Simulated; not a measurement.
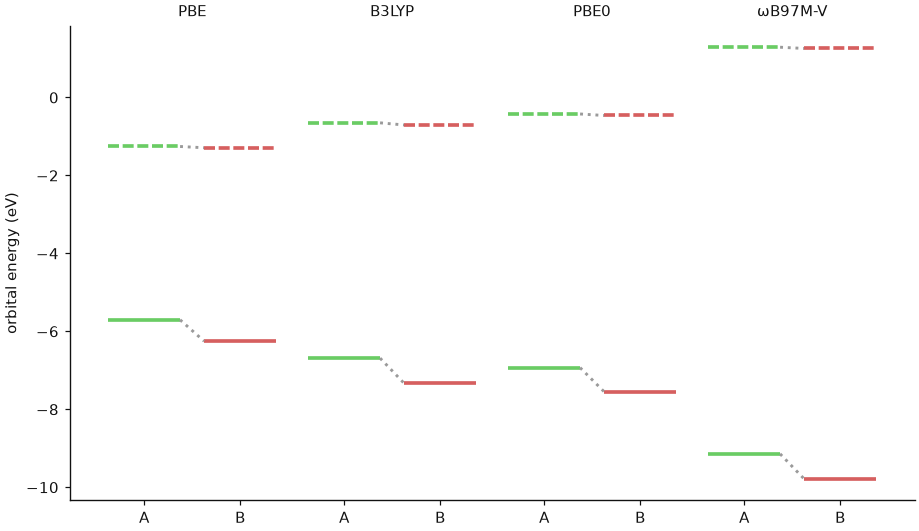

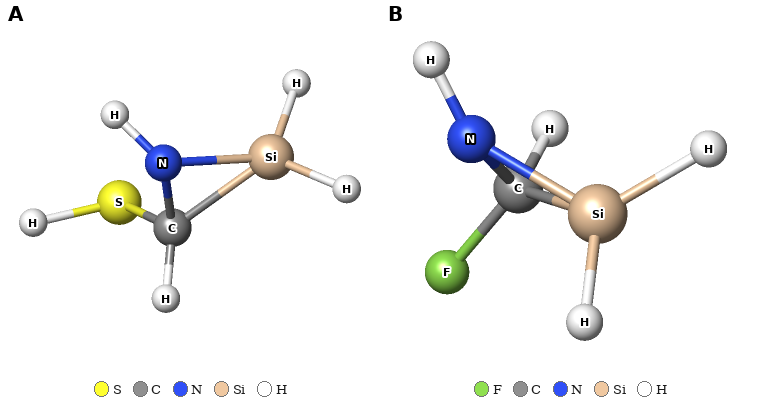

One change: A, CH₅NSSi (SMILES S[C@@H]1N[SiH2]1), becomes B, CH₄FNSi (SMILES F[C@H]1N[SiH2]1). SH on C is replaced by F. HOMO (solid) and LUMO (dashed) computed in def2-TZVPP at PBE0-D4/def2-TZVP geometries, both minima by their frequencies, gas phase. Empty levels above zero depend strongly on the basis.

### What does the change do to HOMO and LUMO?

PBE: the HOMO falls by 0.55 eV, the LUMO falls by 0.03 eV, and the separation goes from 4.45 to 4.96 eV. B3LYP: the HOMO falls by 0.64 eV, the LUMO falls by 0.05 eV, and the separation goes from 6.04 to 6.63 eV. PBE0: the HOMO falls by 0.62 eV, the LUMO falls by 0.04 eV, and the separation goes from 6.51 to 7.09 eV. ωB97M-V: the HOMO falls by 0.64 eV, the LUMO falls by 0.03 eV, and the separation goes from 10.43 to 11.04 eV.

### Do the functionals agree on the effect?

They agree on the direction for both levels; the HOMO shift lies between −0.64 and −0.55 eV and the LUMO shift between −0.05 and −0.03 eV, while the separations themselves differ by up to 6.1 eV between functionals.
